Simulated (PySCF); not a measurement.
## Run report: BSiNH6O, geometry relaxation

System: BSiNH6O, SMILES NBO[SiH3].
Method: PBE0-D3(BJ)/def2-SVP geometry optimisation, gas phase (PySCF 2.14.0).

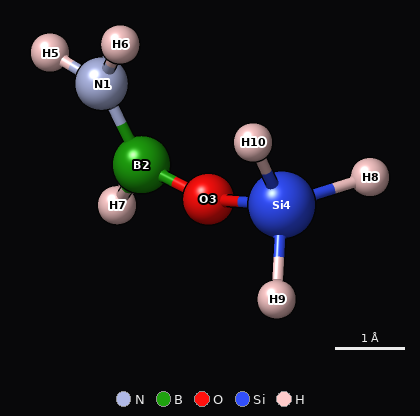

Figure 1. The starting structure (ball-and-stick view, seen at a tilt; atoms are numbered from 1 in the order of the input).

### Input
```
{"job": {"xc": "PBE0", "basis": "def2-SVP", "d3": "d3bj", "grid": 1, "shake": 0.01, "kind": "geom"}, "charge": 0, "multiplicity": 1}
N     -1.786110    -0.126610    -0.126600
B     -0.755620    -0.983220     0.110700
O      0.467930    -0.531590     0.346530
Si     1.650570     0.587380     0.572820
H     -2.752820    -0.398910    -0.320580
H     -1.690860     0.902480    -0.141440
H     -0.935920    -2.139930     0.105420
H      2.414630     0.643180    -0.665060
H      2.390620     0.116700     1.741500
H      1.048010     1.909600     0.870700
```

The first line tells a small driver script what to run in PySCF; the rest is the geometry in Å.

Launch command:
```bash
OMP_NUM_THREADS=1 python <driver script> task.json out
```

### Log
```
step   0  E = -447.52499893  max force = 0.046802
step   1  E = -447.53110779  max force = 0.009020
step   2  E = -447.53165235  max force = 0.004496
step   3  E = -447.53202437  max force = 0.002596
step   4  E = -447.53202053  max force = 0.005678
step   5  E = -447.53234054  max force = 0.002237
step   6  E = -447.53249588  max force = 0.001591
step   7  E = -447.53264098  max force = 0.001639
step   8  E = -447.53272914  max force = 0.001143
step   9  E = -447.53275010  max force = 0.000724
step  10  E = -447.53276639  max force = 0.000367
step  11  E = -447.53277130  max force = 0.000208
optimisation converged
```

### Trajectory as extended XYZ (Å, eV, eV/Å), 12 frames, from step=0 to step=11
```
10
Properties=species:S:1:pos:R:3:forces:R:3 step=0 energy=-12177.77550
N    -1.7861   -0.1266   -0.1266   -2.4067   2.1915  -0.5751
B    -0.7556   -0.9832    0.1107    0.0143  -0.6084  -0.0051
O     0.4679   -0.5316    0.3465    1.7441   0.3406   0.3080
Si    1.6506    0.5874    0.5728   -0.9531  -0.3073   0.1594
H    -2.7528   -0.3989   -0.3206    0.6079  -0.0848   0.1402
H    -1.6909    0.9025   -0.1414    0.0923  -0.9055   0.0565
H    -0.9359   -2.1399    0.1054   -0.2658  -1.1051  -0.0154
H     2.4146    0.6432   -0.6651    0.5759   0.1423  -0.4508
H     2.3906    0.1167    1.7415    0.5729   0.0063   0.3558
H     1.0480    1.9096    0.8707    0.0181   0.3303   0.0265
10
Properties=species:S:1:pos:R:3:forces:R:3 step=1 energy=-12177.94173
N    -1.8537   -0.1233   -0.1363    0.4638  -0.3509   0.2552
B    -0.7608   -0.9907    0.0529    0.1302   0.2646   0.0204
O     0.5109   -0.5497    0.3133   -0.2777  -0.1976  -0.0329
Si    1.6501    0.6108    0.5538    0.1458   0.0601  -0.0545
H    -2.7664   -0.5366   -0.2099   -0.3543   0.0898  -0.0855
H    -1.8406    0.8674    0.0619   -0.0073   0.0635  -0.0976
H    -0.9501   -2.1877   -0.0196    0.0142   0.0441  -0.0463
H     2.5285    0.7012   -0.6512   -0.0429   0.0143   0.0055
H     2.4898    0.2302    1.7254   -0.0343   0.0100   0.0276
H     1.0416    1.9550    0.8062   -0.0376   0.0022   0.0081
10
Properties=species:S:1:pos:R:3:forces:R:3 step=2 energy=-12177.95655
N    -1.8158   -0.1432   -0.1035   -0.1324   0.0932   0.1612
B    -0.7499   -1.0397    0.0732   -0.1523   0.1681  -0.1308
O     0.5150   -0.5856    0.3198    0.0650  -0.2312   0.0460
Si    1.6226    0.6101    0.5475    0.0170   0.0455  -0.0094
H    -2.7837   -0.4086   -0.2294    0.1364  -0.1866  -0.0238
H    -1.7097    0.8510    0.0496    0.0743   0.0755  -0.0618
H    -0.9469   -2.2326   -0.0175    0.0330   0.0220   0.0140
H     2.4787    0.7359   -0.6684   -0.0164   0.0020  -0.0003
H     2.4787    0.2611    1.7171   -0.0149   0.0054   0.0031
H     0.9603    1.9283    0.8079   -0.0099   0.0059   0.0016
10
Properties=species:S:1:pos:R:3:forces:R:3 step=3 energy=-12177.96667
N    -1.8274   -0.1369   -0.0961   -0.0315   0.1335   0.1281
B    -0.7497   -1.0176    0.0717   -0.0962  -0.0224  -0.0724
O     0.5222   -0.5878    0.3191    0.0479  -0.1036   0.0165
Si    1.6338    0.6049    0.5494   -0.0331   0.0850   0.0051
H    -2.7806   -0.4514   -0.2209    0.1117  -0.0439  -0.0247
H    -1.7444    0.8656    0.0246    0.0051  -0.0232  -0.0482
H    -0.9466   -2.2095   -0.0177   -0.0060  -0.0257   0.0033
H     2.4864    0.7344   -0.6677   -0.0002  -0.0025  -0.0022
H     2.4864    0.2532    1.7205   -0.0044  -0.0017  -0.0045
H     0.9691    1.9218    0.8136    0.0067   0.0044  -0.0009
10
Properties=species:S:1:pos:R:3:forces:R:3 step=4 energy=-12177.96657
N    -1.7918   -0.1124   -0.0709   -0.1639  -0.1601   0.0036
B    -0.7479   -1.0330    0.0716    0.0888   0.2457   0.0341
O     0.5287   -0.6204    0.3182    0.2920  -0.1905   0.0250
Si    1.6136    0.6000    0.5459   -0.0952   0.0382   0.0032
H    -2.7330   -0.4505   -0.2090   -0.0979   0.1828  -0.0423
H    -1.6936    0.8932    0.0090   -0.0415  -0.1246  -0.0104
H    -0.9730   -2.2197   -0.0225   -0.0185   0.0083   0.0011
H     2.4582    0.7486   -0.6738    0.0156   0.0004  -0.0036
H     2.4717    0.2700    1.7185    0.0107  -0.0012  -0.0058
H     0.9165    1.9009    0.8095    0.0100   0.0010  -0.0050
10
Properties=species:S:1:pos:R:3:forces:R:3 step=5 energy=-12177.97528
N    -1.8017   -0.1189   -0.0649    0.0155  -0.0253   0.0177
B    -0.7441   -1.0255    0.0761   -0.0077   0.0171   0.0000
O     0.5391   -0.6285    0.3212    0.1150  -0.0981   0.0088
Si    1.6178    0.5985    0.5466   -0.0611   0.0699   0.0024
H    -2.7448   -0.4426   -0.2204   -0.0529   0.0578  -0.0254
H    -1.7041    0.8857    0.0066   -0.0240  -0.0083   0.0016
H    -0.9695   -2.2121   -0.0216   -0.0108  -0.0064   0.0044
H     2.4606    0.7497   -0.6744    0.0115  -0.0009  -0.0010
H     2.4796    0.2731    1.7175    0.0085  -0.0032  -0.0037
H     0.9164    1.8972    0.8096    0.0059  -0.0028  -0.0049
10
Properties=species:S:1:pos:R:3:forces:R:3 step=6 energy=-12177.97950
N    -1.7873   -0.1143   -0.0497    0.0438   0.0202  -0.0117
B    -0.7380   -1.0335    0.0793   -0.0484  -0.0205   0.0059
O     0.5532   -0.6573    0.3235    0.0537  -0.0818   0.0024
Si    1.6065    0.5944    0.5435   -0.0337   0.0685  -0.0015
H    -2.7349   -0.4137   -0.2271   -0.0132   0.0105  -0.0032
H    -1.6722    0.8888    0.0139   -0.0129   0.0129   0.0122
H    -0.9796   -2.2165   -0.0244   -0.0013  -0.0042   0.0008
H     2.4478    0.7568   -0.6774    0.0064  -0.0012   0.0015
H     2.4745    0.2920    1.7159    0.0045  -0.0023  -0.0030
H     0.8793    1.8801    0.7990    0.0010  -0.0022  -0.0035
10
Properties=species:S:1:pos:R:3:forces:R:3 step=7 energy=-12177.98345
N    -1.7591   -0.1040   -0.0369    0.0360   0.0278  -0.0282
B    -0.7300   -1.0488    0.0824   -0.0675   0.0173   0.0018
O     0.5706   -0.6988    0.3264    0.0133  -0.0843   0.0026
Si    1.5866    0.5878    0.5383   -0.0014   0.0503  -0.0072
H    -2.7150   -0.3683   -0.2274    0.0164  -0.0323   0.0116
H    -1.6168    0.8954    0.0296    0.0026   0.0203   0.0170
H    -0.9964   -2.2257   -0.0291    0.0076   0.0026   0.0015
H     2.4264    0.7661   -0.6818   -0.0019  -0.0010   0.0024
H     2.4621    0.3199    1.7134   -0.0020  -0.0002  -0.0008
H     0.8209    1.8532    0.7816   -0.0031  -0.0005  -0.0007
10
Properties=species:S:1:pos:R:3:forces:R:3 step=8 energy=-12177.98585
N    -1.7134   -0.0825   -0.0159    0.0247   0.0077  -0.0588
B    -0.7172   -1.0639    0.0883   -0.0410   0.0063   0.0025
O     0.5986   -0.7636    0.3313   -0.0275  -0.0194   0.0028
Si    1.5562    0.5744    0.5292    0.0382   0.0213  -0.0057
H    -2.6742   -0.3134   -0.2245    0.0070  -0.0340   0.0260
H    -1.5389    0.9118    0.0500    0.0035   0.0176   0.0241
H    -1.0236   -2.2295   -0.0352    0.0054   0.0011   0.0029
H     2.3901    0.7777   -0.6909   -0.0065  -0.0006   0.0011
H     2.4402    0.3602    1.7086   -0.0031   0.0024   0.0025
H     0.7314    1.8055    0.7555   -0.0007  -0.0024   0.0024
10
Properties=species:S:1:pos:R:3:forces:R:3 step=9 energy=-12177.98642
N    -1.7216   -0.0859   -0.0241    0.0143   0.0091  -0.0372
B    -0.7202   -1.0611    0.0863   -0.0229   0.0207   0.0061
O     0.5931   -0.7515    0.3304   -0.0107  -0.0236   0.0043
Si    1.5630    0.5772    0.5300    0.0128   0.0081  -0.0065
H    -2.6825   -0.3261   -0.2214    0.0090  -0.0217   0.0183
H    -1.5560    0.9095    0.0507    0.0028   0.0047   0.0137
H    -1.0194   -2.2290   -0.0334    0.0052   0.0025  -0.0002
H     2.3984    0.7743   -0.6898   -0.0045  -0.0008  -0.0003
H     2.4449    0.3539    1.7094   -0.0032   0.0004   0.0005
H     0.7495    1.8153    0.7584   -0.0028   0.0006   0.0014
10
Properties=species:S:1:pos:R:3:forces:R:3 step=10 energy=-12177.98686
N    -1.7199   -0.0843   -0.0300   -0.0017   0.0014  -0.0129
B    -0.7204   -1.0601    0.0858    0.0048   0.0189   0.0055
O     0.5933   -0.7523    0.3309   -0.0017  -0.0105   0.0053
Si    1.5637    0.5770    0.5282   -0.0041  -0.0059  -0.0048
H    -2.6822   -0.3295   -0.2140    0.0034  -0.0044   0.0079
H    -1.5584    0.9110    0.0559    0.0018  -0.0028   0.0029
H    -1.0205   -2.2280   -0.0317    0.0021   0.0019  -0.0016
H     2.3984    0.7723   -0.6923   -0.0020   0.0001  -0.0017
H     2.4453    0.3555    1.7081   -0.0012  -0.0003  -0.0009
H     0.7498    1.8150    0.7556   -0.0015   0.0016   0.0003
10
Properties=species:S:1:pos:R:3:forces:R:3 step=11 energy=-12177.98700
N    -1.7163   -0.0821   -0.0319   -0.0059  -0.0010   0.0006
B    -0.7195   -1.0601    0.0870    0.0107   0.0049  -0.0003
O     0.5952   -0.7567    0.3321   -0.0001  -0.0005   0.0055
Si    1.5623    0.5759    0.5259   -0.0041  -0.0051  -0.0027
H    -2.6798   -0.3280   -0.2078   -0.0009   0.0025   0.0012
H    -1.5546    0.9127    0.0584    0.0006  -0.0021  -0.0009
H    -1.0226   -2.2272   -0.0293   -0.0006   0.0001  -0.0001
H     2.3941    0.7722   -0.6963   -0.0006   0.0007  -0.0017
H     2.4458    0.3585    1.7050    0.0007  -0.0002  -0.0013
H     0.7447    1.8116    0.7532    0.0002   0.0006  -0.0003
```

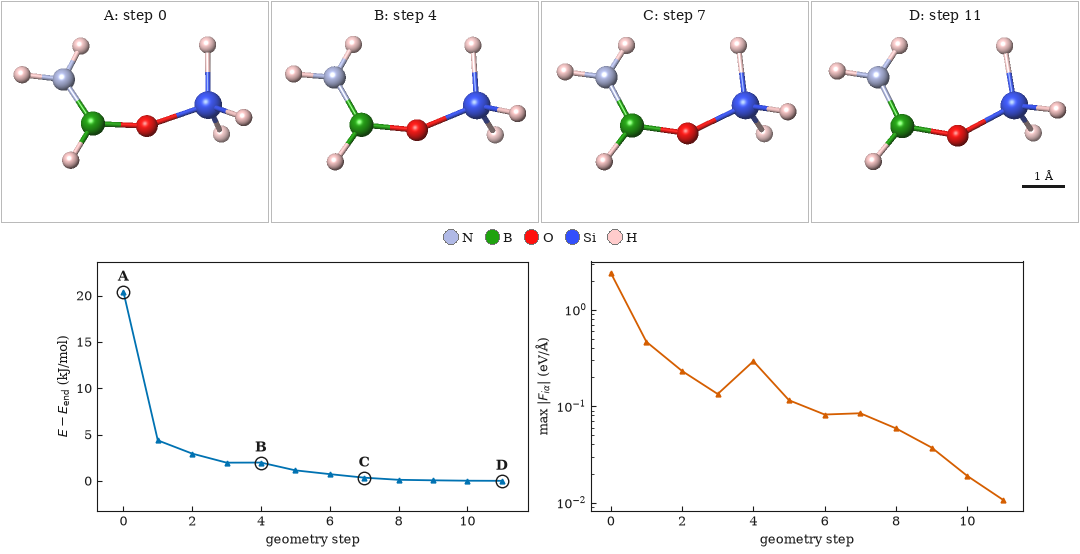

Figure 2. Frames of the relaxation (ball-and-stick view, seen at a tilt) above the curves, on which the letters mark them (steps are counted from 0).

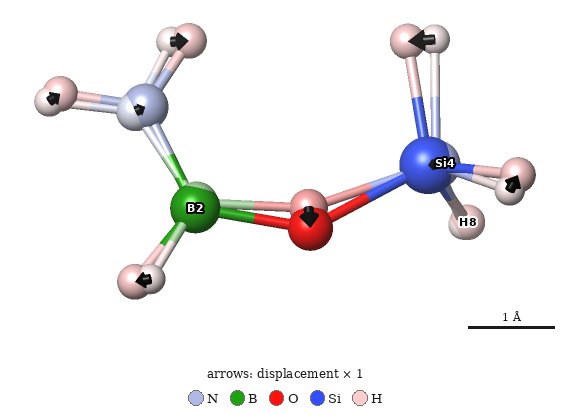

Figure 3. Start (faint) and end (solid) with the displacements as black arrows, at true length (ball-and-stick view, seen at a tilt). The two geometries are laid on each other by the best rigid fit. The atom that moves furthest after the best rigid fit is H10 (0.32 Å). Largest moves by element: H 0.32 Å, O 0.26 Å, N 0.12 Å, Si 0.10 Å, B 0.06 Å. Among the contacts that change: B2–O3 1.325 → 1.371 Å, B2–H7 1.171 → 1.211 Å, N1–B2 1.361 → 1.402 Å, Si4–H8 1.456 → 1.491 Å. Among the angles that change: B2–O3–Si4 157.0° → 139.3°, H8–Si4–H9 115.3° → 109.7°, B2–N1–H5 125.5° → 121.6°. After 11 geometry steps the energy has fallen by 20.4 kJ/mol. Largest force component: 2.4 eV/Å at the start, 0.011 eV/Å at the end. (Atoms are counted from 1 in the order of the input.)

### Key numbers

| quantity | value |
| --- | --- |
| outcome | converged |
| total energy | −447.532771 hartree |
| dipole moment | 2.22 D |
| point group | C1 |
| hardware | 1 CPU thread, shared host |
| wall time | 28 s |
| peak memory | 0.39 GiB |

Hardware: one thread of Arm Neoverse V1. The machine was shared with other jobs.
